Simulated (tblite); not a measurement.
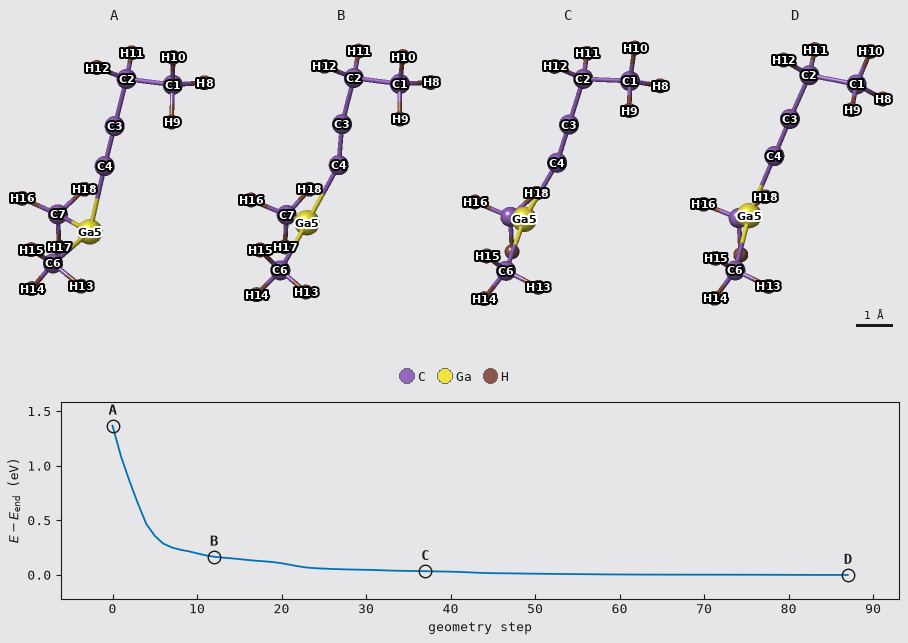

Frames of a relaxation of C$_{6}$H$_{11}$Ga, marked on the history of the run. A ball-and-stick model, seen from a free direction.

These are results of GFN2-xTB geometry optimisation, gas phase in tblite 0.8.0, not measurements. 

What happens along the run?

The largest move after the best rigid fit is that of Ga5, 0.77 Å. By element the largest moves are Ga 0.77 Å, H 0.58 Å, C 0.44 Å. Near-neighbour distances that change, for instance: Ga5–C6 1.920 → 2.036 Å, C4–Ga5 2.030 → 1.971 Å, Ga5–C7 1.995 → 2.035 Å, C6–H13 1.134 → 1.094 Å. Bond angles that change, for instance: Ga5–C6–H15 132.1° → 111.5°, C4–Ga5–C7 100.3° → 117.6°, C4–Ga5–C6 106.0° → 117.8°. Among other motions, groups turn about C1–C2 by about 25°. The energy falls by 1.368 eV in 87 geometry steps. From step 0 to 12: Ga5 moves most (0.38 Å), energy −1.201 eV. From step 12 to 37: H atoms move most (0.40 Å), energy −0.132 eV. From step 37 to 87: H8 moves most (0.39 Å), energy −0.034 eV.

Time and hardware: the GFN2-xTB geometry optimisation behind this (18 atoms in its input) took 0.61 s on one thread of Intel Xeon Platinum 8488C, with a peak memory of 0.18 GiB. The host was shared, so the time is rough.
